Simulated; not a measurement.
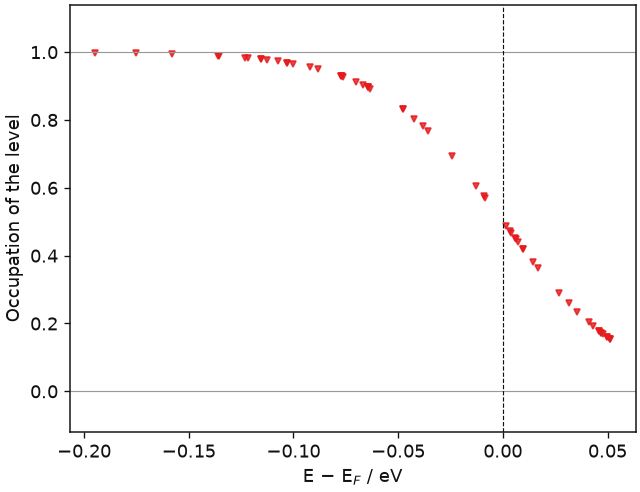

Occupations of the one-electron levels of the k mesh against their energy, from a run on SF₆, space group Pm-3m, 7 atoms in the cell, CaB6-221 type type, with the program.

### Which smearing scheme was used (Fermi-Dirac, Gaussian, Methfessel-Paxton or cold), and about what width?

Fermi-Dirac smearing with a width of 0.03 eV. The occupations stay between 0 and 1 and have long exponential tails; the slope at the Fermi level is 1/(4 × width).

Cost: the r2SCAN+rVV10 single point behind this took 14 s of wall time on 4 threads of Intel Xeon at 2.5 GHz (Skylake/Cascade Lake). Shared host; development build.
